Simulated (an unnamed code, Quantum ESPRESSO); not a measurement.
# 1T-PtS2 on 2H-MoTe2, AA stacking: the dipole at a withheld member of a series

How the rows were computed: Quantum ESPRESSO 7.5, PBE, GBRV ultrasoft. Cell and atoms are relaxed without a field with a D3(BJ) correction and then held. Sawtooth field with dipole correction, 17 Å of vacuum in the starting cell, Fermi-Dirac smearing of 0.002 Ry; bands along a path at each field. The series steps the field along the normal.

```tsv
field along the normal	dipole (e Å)
0 V/Å	−0.027
0.05 V/Å	0.005
0.2 V/Å	0.104
0.3 V/Å	0.169
0.4 V/Å	0.235
```

To predict: What is the dipole at 0.1 V/Å?

By hand: The rows at 0.05 V/Å and 0.2 V/Å give a slope of (0.104 − (0.005))/(0.2 − (0.05)) = 0.66, so a straight line gives 0.038 e Å. A parabola through these and the row at 0 V/Å gives 0.038 e Å.

**The withheld run.** 0.038 e Å. The line misses by 0.000 and the parabola by 0.000 e Å. Both misses are under 5 % of the step from the nearer row.

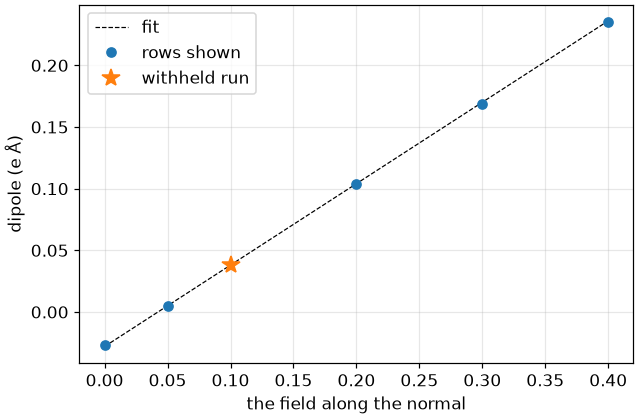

The rows shown, the fit and the withheld run.

Caveats: Ions are held; semilocal gaps are too small; in strong fields empty levels can belong to the vacuum; one stacking. The layers share one strained lattice. Members without a usable value, or on the other side of zero field or charge, are not listed.

Measured cost of this study's runs, whether or not they are used above (PBE, Te2MoPtS2, 6 atoms), all on 4 MPI ranks of Arm Neoverse V2, shared host:

| program | run | k-mesh | cutoff | runs | wall time |
| --- | --- | --- | --- | --- | --- |
| Quantum ESPRESSO's pw.x | SCF | 12×12×1 | 40 Ry | 11 | 1.9 to 8.6 min each |
| Quantum ESPRESSO's pp.x | post-processing | – | – | 11 | 1.2 s each |
| Quantum ESPRESSO's pw.x | bands at fixed density | – | 40 Ry | 11 | 30 to 33 s each |

Each time is that of one step. Some steps read the files of earlier runs, which need not all be listed here.

[Logs are printed without paths, hosts, clocks, repeated set-up lines and the standing remarks that a program may print on its own settings, such as how far it seeks lower states.]
